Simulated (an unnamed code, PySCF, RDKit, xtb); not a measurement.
# Which structure has the formula CH2ClF3Si?, part 2 of 2

Given the formula CH2ClF3Si and nothing else, which arrangement of the atoms is the most stable in the gas at 200 K, and what are its properties?

xtb, the unnamed code and PySCF; isolated molecules. The steps go on from the part before.

### Step 11. c178a at CCSD(T)/def2-SVP

input.yaml

```yaml
crystal:
  periodic: [false, false, false]
  atoms:
    - {symbol: C, position_ang: [0.720378, 0.185652, 0.011845]}
    - {symbol: Cl, position_ang: [-1.624822, -0.217762, -2.201044]}
    - {symbol: F, position_ang: [0.344123, 1.511365, 0.139988]}
    - {symbol: F, position_ang: [0.720239, -1.992128, -1.763434]}
    - {symbol: F, position_ang: [1.219726, 0.325527, -2.808463]}
    - {symbol: Si, position_ang: [0.325642, -0.431133, -1.708337]}
    - {symbol: H, position_ang: [0.190023, -0.411204, 0.766198]}
    - {symbol: H, position_ang: [1.799311, 0.100223, 0.202807]}
basis:
  gaussian: {orbitals: def2-SVP}
total_charge: 0
correlation: {method: ccsd_t, frozen_orbitals: {H: 0, Cl: 5, F: 1, C: 1, Si: 5}}
```

Launch:

```bash
$ dft run input.yaml --threads 2 --pin off --max-ram 4350MiB --events-out events.jsonl --progress --plain --runs-dir runs
```

Log (excerpt; [...] marks lines left out):

```text
Warning: RAYON_NUM_THREADS=2 ignored (pool sized by the plan → 2); use --threads N
Functional definition: HF
  name "HF"
[...]
954 factors; integrals over basis functions are off by at most 1.1e-3 eV
[...]
mean field -29536.45230207 eV, -1085.4446015746 hartree, gradient 1.3e-6 eV, S^2 0.000000; 0 other end points of the search recorded, 0 dependent functions left out
14 core orbitals not correlated: weight in the atoms' cores, before any rotation towards them, 1.000 or more for the frozen orbitals, at most 0.000 for the correlated occupied ones
reference -29536.45230207 eV, -1085.4446015746 hartree; 19, 19 occupied and 69, 69 virtual orbitals, 954 factors
second order -24.75753456 eV of doubles, -0.00000000 eV of singles
cycle   1  -25.07000023 eV  change   -3.1e-1 eV  update   1.0e-1
[...]
cycle   9  -25.67170944 eV  change   -8.2e-6 eV  update   1.1e-5
perturbative correction -0.47983992 eV, -0.0176337918 hartree
Total energy: -29562.60385143 eV, -1086.4056532874 hartree
```

Wall time 5.7 s (2 threads of Intel Xeon 6975P-C (Granite Rapids), shared host).

### Step 12. The ranking

Energies in kcal/mol from c953c; G adds the thermal terms to the CCSD(T)/def2-SVP + MP2/def2-TZVPP - MP2/def2-SVP energy. The columns left of the relaxed level are at the tight-binding geometries.

```
label          SMILES     spin  GFN2-xTB  HF/STO-3G  r2SCAN-D4/def2-SVP  PBE0-D3(BJ)/pcseg-1  HF/def2-SVP  MP2/def2-SVP  CCSD(T)/def2-SVP + MP2/def2-TZVPP - MP2/def2-SVP     G  share at equilibrium     T1
c953c  F[Si](F)(F)CCl  singlet       0.0        0.0                 0.0                  0.0          0.0           0.0                                               0.0   0.0               100.0 %  0.011
c178a  FC[Si](F)(F)Cl  singlet      13.5       -7.2                18.1                 15.5         15.9          19.5                                              22.3  22.1               < 0.1 %  0.011
```

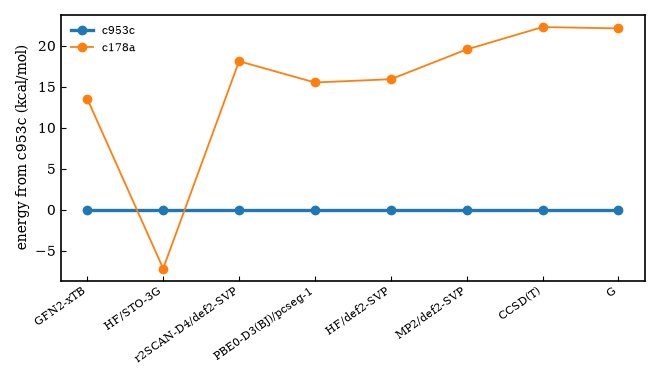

The finalists at each level, measured from c953c.

Lowest found: c953c, `F[Si](F)(F)CCl`, a singlet of point group Cs. Bond lengths: C1–Cl2 1.787 Å, C1–Si6 1.850 Å, F3–Si6 1.604 Å, F4–Si6 1.599 Å, F5–Si6 1.599 Å, C1–H7 1.095 Å, C1–H8 1.095 Å. Some angles: Cl2–C1–Si6 111.3°, C1–Si6–F3 109.0°, C1–Si6–F4 111.8°, C1–Si6–F5 111.8°, F3–Si6–F4 108.0°, F3–Si6–F5 107.9°, F4–Si6–F5 108.3°, Cl2–C1–H7 108.4°, Cl2–C1–H8 108.4°, Si6–C1–H7 110.3°.

```xyz
8

C     0.1264    0.1547   -0.0693
Cl   -1.4800    0.8899   -0.3381
F     2.3214   -1.0488   -1.3568
F    -0.0082   -1.5042   -2.3937
F     1.1034    0.8210   -2.6721
Si    0.8869   -0.3996   -1.6622
H     0.0088   -0.6950    0.6121
H     0.7681    0.8945    0.4215
```

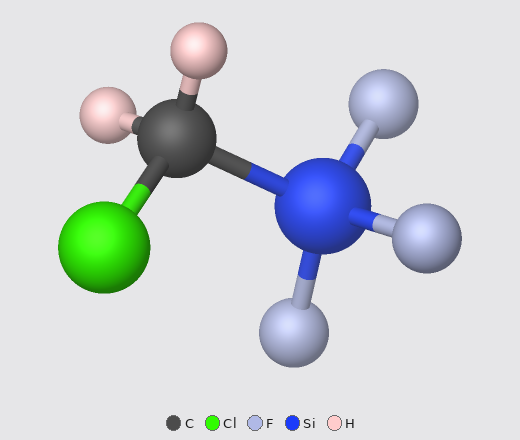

The lowest structure found, seen from a chosen angle (carbon dark grey, chlorine green, fluorine light blue, silicon blue, hydrogen pink).

### Step 13. Density, orbitals and dipole (PBE0/def2-SVPD)

input.yaml

```yaml
crystal:
  periodic: [false, false, false]
  atoms:
    - {symbol: C, position_ang: [0.126435, 0.154674, -0.069298]}
    - {symbol: Cl, position_ang: [-1.480027, 0.889851, -0.338099]}
    - {symbol: F, position_ang: [2.321353, -1.048769, -1.356804]}
    - {symbol: F, position_ang: [-0.008209, -1.504211, -2.393745]}
    - {symbol: F, position_ang: [1.103358, 0.820956, -2.672112]}
    - {symbol: Si, position_ang: [0.886903, -0.399604, -1.662197]}
    - {symbol: H, position_ang: [0.008819, -0.694960, 0.612110]}
    - {symbol: H, position_ang: [0.768135, 0.894544, 0.421467]}
basis:
  gaussian:
    orbitals: def2-SVPD
hamiltonian:
  xc: pbe0
output: {forces: true, orbitals: {seedname: orbitals}}
```

Launch:

```bash
$ dft run input.yaml --threads 2 --pin off --max-ram 4350MiB --events-out events.jsonl --progress --plain --runs-dir runs
```

Log (excerpt; [...] marks lines left out):

```text
Warning: RAYON_NUM_THREADS=2 ignored (pool sized by the plan → 2); use --threads N
Functional definition: PBE0
  name "PBE0"
[...]
1383 factors; their error is unknown
[...]
mean field -29596.67665356 eV, -1087.6578056705 hartree, gradient 4.9e-5 eV, S^2 0.000000; 0 other end points of the search recorded, 0 dependent functions left out
[...]
reference -29596.67669418 eV, -1087.6578071632 hartree; 33, 33 occupied and 123, 123 virtual orbitals, 1383 factors
Total energy: -29596.67669418 eV, -1087.6578071632 hartree
Atom 0 at     0.126435     0.154674    -0.069298 Å, force    -0.086519     0.039193    -0.018580 eV/Å
Atom 1 at    -1.480027     0.889851    -0.338099 Å, force     0.050291    -0.025682    -0.014340 eV/Å
Atom 2 at     2.321353    -1.048769    -1.356804 Å, force     0.202024    -0.095542     0.008768 eV/Å
Atom 3 at    -0.008209    -1.504211    -2.393745 Å, force    -0.102874    -0.163180    -0.136720 eV/Å
Atom 4 at     1.103358     0.820956    -2.672112 Å, force     0.047802     0.152279    -0.174559 eV/Å
Atom 5 at     0.886903    -0.399604    -1.662197 Å, force    -0.142944     0.094593     0.219883 eV/Å
Atom 6 at     0.008819    -0.694960     0.612110 Å, force    -0.028546    -0.094349     0.068973 eV/Å
Atom 7 at     0.768135     0.894544     0.421467 Å, force     0.060767     0.092687     0.046574 eV/Å
Dipole moment:     0.092796     0.008061     0.437009 e Å
```

It took 3 s on 2 threads of Intel Xeon 6975P-C (Granite Rapids), shared host.

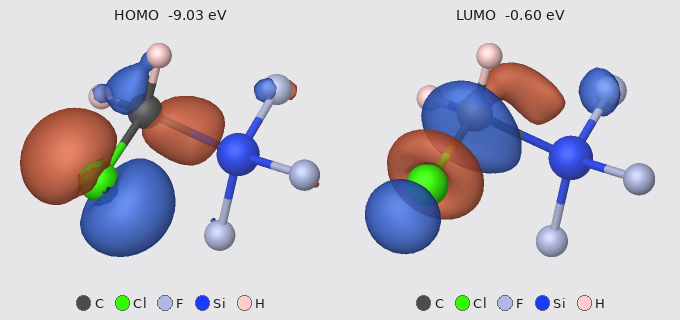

Frontier orbitals of this run, surfaces at ±0.2 Å^-3/2.

### Step 14. Frequencies after a tight-binding relaxation (GFN2-xTB)

start.xyz

```xyz
8
c953c
C      0.126435     0.154674    -0.069298
Cl    -1.480027     0.889851    -0.338099
F      2.321353    -1.048769    -1.356804
F     -0.008209    -1.504211    -2.393745
F      1.103358     0.820956    -2.672112
Si     0.886903    -0.399604    -1.662197
H      0.008819    -0.694960     0.612110
H      0.768135     0.894544     0.421467
```

Launch:

```bash
$ xtb start.xyz --gfn 2 --ohess tight
```

Log (excerpt; [...] marks lines left out):

```text
* xtb version 6.7.1
[...]
          :  # basis functions                  38          :
[...]
          :  # electrons                        38          :
[...]
          :  Hamiltonian                  GFN2-xTB          :
[...]
          :  net charge                          0          :
          :  unpaired electrons                  0          :
[...]
   *** convergence criteria satisfied after 14 iterations ***
[...]
   *** GEOMETRY OPTIMIZATION CONVERGED AFTER 7 ITERATIONS ***
[...]
   *** convergence criteria satisfied after 3 iterations ***
[...]
         ::                     SUMMARY                     ::
         :::::::::::::::::::::::::::::::::::::::::::::::::::::
         :: total energy             -23.805950253078 Eh    ::
         :: gradient norm              0.000209362044 Eh/a0 ::
         :: HOMO-LUMO gap              6.053777612646 eV    ::
         ::.................................................::
         :: SCC energy               -23.900471687271 Eh    ::
         :: -> isotropic ES            0.053495320772 Eh    ::
         :: -> anisotropic ES         -0.000383579513 Eh    ::
         :: -> anisotropic XC         -0.001013761197 Eh    ::
         :: -> dispersion             -0.005198010216 Eh    ::
         :: repulsion energy           0.094521434193 Eh    ::
         :: add. restraining           0.000000000000 Eh    ::
         :: total charge              -0.000000000000 e     ::
         :::::::::::::::::::::::::::::::::::::::::::::::::::::
[...]
        19        2.0000           -0.4280938             -11.6490 (HOMO)
        20                         -0.2056209              -5.5952 (LUMO)
[...]
     #   Z          covCN         q      C6AA      α(0)
     1   6 C        3.612    -0.073    22.427     6.836
     2  17 Cl       0.967    -0.180   104.793    15.661
     3   9 F        0.705    -0.223    11.482     4.001
     4   9 F        0.705    -0.205    11.298     3.969
     5   9 F        0.705    -0.205    11.298     3.969
     6  14 Si       3.073     0.714   152.681    26.738
     7   1 H        0.925     0.085     1.928     2.171
     8   1 H        0.925     0.085     1.928     2.171
[...]
          | TOTAL ENERGY              -23.805950253123 Eh   |
          | TOTAL ENTHALPY            -23.761315376164 Eh   |
          | TOTAL FREE ENERGY         -23.803094919628 Eh   |
          | GRADIENT NORM               0.000209561558 Eh/α |
[...]
```

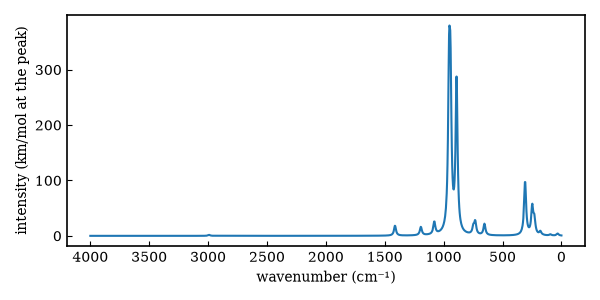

Harmonic infrared spectrum, unscaled, lines broadened by 10 cm⁻¹.

### Step 15. Electronic excitations (TD-CAM-B3LYP/def2-SVPD)

An in-house driver calls PySCF's response routines at TD-CAM-B3LYP/def2-SVPD; it has no typed input.

Log:

```text
coarse grid: 8832 points
cycle   1  E = -1087.9471161785  dE =  5.442e-01  |g| = 8.217e-01  |ddm| = 3.686e+00
cycle   2  E = -1087.8890656629  dE =  5.805e-02  |g| = 1.070e+00  |ddm| = 2.116e+00
cycle   3  E = -1088.0731830226  dE = -1.841e-01  |g| = 4.635e-02  |ddm| = 8.500e-01
cycle   4  E = -1088.0736371112  dE = -4.541e-04  |g| = 1.265e-02  |ddm| = 1.052e-01
cycle   5  E = -1088.0736786750  dE = -4.156e-05  |g| = 2.942e-03  |ddm| = 3.789e-02
cycle   6  E = -1088.0736809034  dE = -2.228e-06  |g| = 9.982e-04  |ddm| = 5.848e-03
final grid: 80440 points
cycle   7  E = -1088.1965256279  dE = -1.178e-05  |g| = 3.116e-03  |ddm| = 2.121e-02
cycle   8  E = -1088.1965249201  dE =  7.078e-07  |g| = 3.695e-03  |ddm| = 6.374e-03
cycle   9  E = -1088.1965277322  dE = -2.812e-06  |g| = 2.096e-04  |ddm| = 3.312e-03
cycle  10  E = -1088.1965277385  dE = -6.349e-09  |g| = 1.085e-04  |ddm| = 3.320e-04
cycle  11  E = -1088.1965277409  dE = -2.357e-09  |g| = 2.267e-05  |ddm| = 1.251e-04
cycle  12  E = -1088.1965277410  dE = -1.348e-10  |g| = 4.973e-06  |ddm| = 3.326e-05
converged SCF energy = -1088.1965277410

Static polarisability (au): isotropic 48.133, principal 42.570 45.176 56.653

Singlet excitations
state   eV       nm        f      main configurations
  1   6.8751    180.3   0.01145   H->L 0.66, H->L+1 0.27
  2   7.0808    175.1   0.00315   H-1->L 0.65, H-1->L+1 0.27
  3   7.9706    155.6   0.00273   H->L+1 0.66, H->L 0.23
  4   8.2263    150.7   0.01043   H-1->L+1 0.65, H-1->L 0.21, H-1->L+2 0.09
  5   9.3719    132.3   0.07852   H->L+2 0.82
  6   9.4091    131.8   0.00591   H->L+4 0.70, H->L+3 0.27
  7   9.5199    130.2   0.00150   H->L+3 0.67, H->L+4 0.24
  8   9.6509    128.5   0.00094   H-1->L+2 0.79

Triplet excitations (Tamm-Dancoff, eV): 6.1321 6.3407 7.7697
```

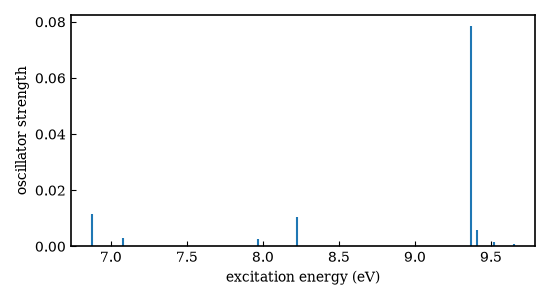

Vertical excitations as sticks.

The roots found:

```
excited state  energy (eV)  strength
            1        6.875    0.0115
            2        7.081    0.0032
            3        7.971    0.0027
            4        8.226    0.0104
            5        9.372    0.0785
            6        9.409    0.0059
            7        9.520    0.0015
            8        9.651    0.0009
```

### Step 16. NMR shieldings (GIAO PBE0/pcSseg-1)

An in-house driver calls PySCF's response routines at GIAO PBE0/pcSseg-1; it has no typed input.

Log:

```text
coarse grid: 8832 points
cycle   1  E = -1087.9031700933  dE =  5.585e-01  |g| = 8.496e-01  |ddm| = 2.680e+00
cycle   2  E = -1087.7819333476  dE =  1.212e-01  |g| = 1.268e+00  |ddm| = 1.235e+00
cycle   3  E = -1088.0195863764  dE = -2.377e-01  |g| = 5.589e-02  |ddm| = 7.145e-01
cycle   4  E = -1088.0201408738  dE = -5.545e-04  |g| = 2.586e-02  |ddm| = 6.401e-02
cycle   5  E = -1088.0202873160  dE = -1.464e-04  |g| = 7.469e-03  |ddm| = 2.204e-02
cycle   6  E = -1088.0203005705  dE = -1.325e-05  |g| = 1.327e-03  |ddm| = 7.860e-03
cycle   7  E = -1088.0203008776  dE = -3.071e-07  |g| = 2.882e-04  |ddm| = 1.390e-03
final grid: 80440 points
cycle   8  E = -1088.0698893920  dE = -2.849e-05  |g| = 4.769e-03  |ddm| = 1.186e-02
cycle   9  E = -1088.0698877263  dE =  1.666e-06  |g| = 5.022e-03  |ddm| = 6.676e-03
cycle  10  E = -1088.0698937190  dE = -5.993e-06  |g| = 8.740e-04  |ddm| = 3.965e-03
cycle  11  E = -1088.0698938717  dE = -1.528e-07  |g| = 1.699e-04  |ddm| = 8.243e-04
cycle  12  E = -1088.0698938766  dE = -4.867e-09  |g| = 4.714e-05  |ddm| = 1.373e-04
cycle  13  E = -1088.0698938769  dE = -2.924e-10  |g| = 1.347e-05  |ddm| = 3.799e-05
converged SCF energy = -1088.0698938769

GIAO shielding tensors (ppm)
atom      isotropic    diamagn.    paramagn.     s11        s22        s33       span
  0 C      160.683     255.570     -94.887    143.797    146.239    192.011     48.214
  1 Cl     940.823    1146.929    -206.105    822.447    885.844   1114.179    291.732
  2 F      318.443     468.339    -149.896    264.133    289.821    401.375    137.241
  3 F      322.117     468.035    -145.919    266.707    297.239    402.404    135.697
  4 F      322.119     467.482    -145.363    266.711    297.234    402.411    135.700
  5 Si     410.790     875.462    -464.672    381.015    411.860    439.495     58.481
  6 H       28.604      31.104      -2.500     22.861     27.468     35.483     12.623
  7 H       28.604      30.535      -1.931     22.861     27.468     35.483     12.622
```

Isotropic shieldings, averaged over atoms that the bond graph makes equivalent (absolute, not shifts):

```
     atoms  shielding (ppm)
        C1            160.7
       Cl2            940.8
F3, F4, F5            320.9
       Si6            410.8
    H7, H8            28.60
```

### Step 17. The cation at the same geometry (PBE0/def2-SVPD)

Edit input.yaml of step 13 so:

```diff
@@ -1 +1,4 @@
+basis:
+  gaussian:
+    orbitals: def2-SVPD
 crystal:
@@ -11,7 +14,7 @@
     - {symbol: H, position_ang: [0.768135, 0.894544, 0.421467]}
-basis:
-  gaussian:
-    orbitals: def2-SVPD
+total_charge: 1
+magnetization:
+  spin_polarized: true
+  initial_magnetization: 1
 hamiltonian:
-  xc: pbe0
-output: {forces: true, orbitals: {seedname: orbitals}}
+  xc: {name: PBE0}
```

Launch:

```bash
$ dft run input.yaml --threads 2 --pin off --max-ram 4350MiB --events-out events.jsonl --progress --plain --runs-dir runs
```

Log:

```text
Warning: RAYON_NUM_THREADS=2 ignored (pool sized by the plan → 2); use --threads N
Functional definition: PBE0
  name "PBE0"
  parameter a = 0.25
  parameter kappa = 0.804
  parameter beta = 0.06672455060314922
  exchange = (1 - a)*pbe_x(kappa = kappa, mu = beta*pi^2/3) + a*exact_x
  correlation = pbe_c(beta = beta)
1383 factors; their error is unknown
mean field evaluation 1: about -29572.3529 eV, gradient 6.1e1 eV
mean field evaluation 2: about -29540.6673 eV, gradient 1.1e2 eV
mean field evaluation 4: about -29584.7850 eV, gradient 5.4e0 eV
mean field evaluation 8: about -29584.9622 eV, gradient 2.1e-1 eV
mean field evaluation 16: about -29585.1584 eV, gradient 1.0e-3 eV
mean field evaluation 32: about -29585.1584 eV, gradient 2.0e-5 eV
mean field -29585.15840306 eV, -1087.2345177718 hartree, gradient 2.0e-5 eV, S^2 0.753269; 2 other end points of the search recorded, 0 dependent functions left out
reference -29585.15845047 eV, -1087.2345195141 hartree; 33, 32 occupied and 123, 124 virtual orbitals, 1383 factors
Total energy: -29585.15845047 eV, -1087.2345195141 hartree
```

Run time: 11 s. Hardware: 2 threads of Intel Xeon 6975P-C (Granite Rapids), shared host; peak memory 0.86 GiB.

Difference from the parent: 11.52 eV.

### Step 18. The anion at the same geometry (PBE0/def2-SVPD)

Edit input.yaml of step 17 so:

```diff
@@ -1,4 +1 @@
-basis:
-  gaussian:
-    orbitals: def2-SVPD
 crystal:
@@ -14,7 +11,7 @@
     - {symbol: H, position_ang: [0.768135, 0.894544, 0.421467]}
-total_charge: 1
-magnetization:
-  spin_polarized: true
-  initial_magnetization: 1
-hamiltonian:
-  xc: {name: PBE0}
+basis:
+  gaussian: {orbitals: def2-SVPD}
+total_charge: -1
+magnetization: {spin_polarized: true, initial_magnetization: 1}
+hamiltonian: {xc: pbe0}
+scf: {lower_state_search: off}
```

Launch:

```bash
$ dft run input.yaml --threads 2 --pin off --max-ram 4350MiB --events-out events.jsonl --progress --plain --runs-dir runs
```

Log (excerpt; [...] marks lines left out):

```text
Warning: RAYON_NUM_THREADS=2 ignored (pool sized by the plan → 2); use --threads N
Functional definition: PBE0
  name "PBE0"
[...]
1383 factors; their error is unknown
[...]
mean field -29595.69716689 eV, -1087.6218101993 hartree, gradient 4.7e-6 eV, S^2 0.750831; 0 other end points of the search recorded, 0 dependent functions left out
reference -29595.69720132 eV, -1087.6218114646 hartree; 34, 33 occupied and 122, 123 virtual orbitals, 1383 factors
Total energy: -29595.69720132 eV, -1087.6218114646 hartree
Checks for a lower state left out: stability, starts, cluster_reference, orbital_swaps, neighbouring_geometries, increment
```

Wall time 3.9 s (2 threads of Intel Xeon 6975P-C (Granite Rapids), shared host); peak memory 0.51 GiB.

Parent less the species with the added electron: -0.98 eV. The extra electron isn't bound at this geometry, so the number measures the basis, not the molecule.

### Step 19. The triplet at the same geometry (PBE0/def2-SVPD)

input.yaml

```yaml
crystal:
  periodic: [false, false, false]
  atoms:
    - symbol: C
      position_ang: [0.126435, 0.154674, -0.069298]
    - symbol: Cl
      position_ang: [-1.480027, 0.889851, -0.338099]
    - symbol: F
      position_ang: [2.321353, -1.048769, -1.356804]
    - symbol: F
      position_ang: [-0.008209, -1.504211, -2.393745]
    - symbol: F
      position_ang: [1.103358, 0.820956, -2.672112]
    - symbol: Si
      position_ang: [0.886903, -0.399604, -1.662197]
    - symbol: H
      position_ang: [0.008819, -0.694960, 0.612110]
    - symbol: H
      position_ang: [0.768135, 0.894544, 0.421467]
basis:
  gaussian:
    orbitals: def2-SVPD
magnetization:
  spin_polarized: true
  initial_magnetization: 2
hamiltonian:
  xc: {name: PBE0}
```

Launch:

```bash
$ dft run input.yaml --threads 2 --pin off --max-ram 4350MiB --events-out events.jsonl --progress --plain --runs-dir runs
```

Log:

```text
Warning: RAYON_NUM_THREADS=2 ignored (pool sized by the plan → 2); use --threads N
Functional definition: PBE0
  name "PBE0"
  parameter a = 0.25
  parameter kappa = 0.804
  parameter beta = 0.06672455060314922
  exchange = (1 - a)*pbe_x(kappa = kappa, mu = beta*pi^2/3) + a*exact_x
  correlation = pbe_c(beta = beta)
1383 factors; their error is unknown
mean field evaluation 1: about -29583.8249 eV, gradient 4.2e1 eV
mean field evaluation 2: about -29575.9592 eV, gradient 6.1e1 eV
mean field evaluation 4: about -29590.3043 eV, gradient 2.6e0 eV
mean field evaluation 8: about -29590.3441 eV, gradient 1.4e-1 eV
mean field evaluation 16: about -29590.5425 eV, gradient 5.5e-4 eV
mean field evaluation 32: about -29590.5290 eV, gradient 1.2e0 eV
mean field -29590.54246673 eV, -1087.4323784623 hartree, gradient 1.6e-5 eV, S^2 2.004810; 2 other end points of the search recorded, 0 dependent functions left out
reference -29590.54250738 eV, -1087.4323799560 hartree; 34, 32 occupied and 122, 124 virtual orbitals, 1383 factors
Total energy: -29590.54250738 eV, -1087.4323799560 hartree
```

Wall time 11 s (2 threads of Intel Xeon 6975P-C (Granite Rapids), shared host); peak memory 0.86 GiB.

It lies 6.13 eV above the singlet.

### Step 20. Summary of results

What follows sums up all 2 parts.

| quantity | value |
| --- | --- |
| lowest structure found | F[Si](F)(F)CCl, singlet, Cs |
| next finalist | FC[Si](F)(F)Cl, singlet, 22.1 kcal/mol higher in G |
| share at equilibrium, among the finalists | 100.0 % |
| funnel | 23 starts, 19 minima at GFN2-xTB, 7 screening runs, 3 relaxed, 2 ranked |
| harmonic wavenumbers, lowest and highest (PBE0-D3(BJ)/pcseg-1) | 57 and 3182 cm⁻¹ |
| rotational constants, same geometry | 0.1253, 0.04497, 0.04452 cm⁻¹ |
| dipole moment (PBE0/def2-SVPD) | 2.15 D |
| HOMO energy (PBE0/def2-SVPD) | -9.03 eV |
| LUMO energy (PBE0/def2-SVPD) | -0.60 eV |
| HOMO–LUMO gap (PBE0/def2-SVPD) | 8.43 eV |
| lowest excitation (TD-CAM-B3LYP/def2-SVPD) | 6.88 eV (f = 0.011) |
| strongest of the states computed, same level | 9.37 eV (f = 0.079) |
| lowest triplet excitation, same level, Tamm-Dancoff | 6.13 eV |
| vertical ionisation energy | 11.52 eV |
| vertical electron affinity | -0.98 eV (unbound: the value depends on the basis) |
| vertical triplet less singlet | +6.13 eV |

The lowest structure found is `F[Si](F)(F)CCl`. The margin of 22.1 kcal/mol over the next finalist is beyond the usual error of the last level; it says nothing of structures that weren't ranked. GFN2-xTB, r2SCAN-D4/def2-SVP, PBE0-D3(BJ)/pcseg-1, HF/def2-SVP and MP2/def2-SVP already put its bonding pattern lowest among the structures in one piece; HF/STO-3G favours the singlet FC[Si](F)(F)Cl. One minimum inside the window was never screened. Lowest found is not proven lowest: the search is finite, and each finalist counts with one conformer. Patterns outside the rules of the enumeration were met only by chance. The lowest isomer need not be the one that is made and kept in a bottle, which depends on barriers.
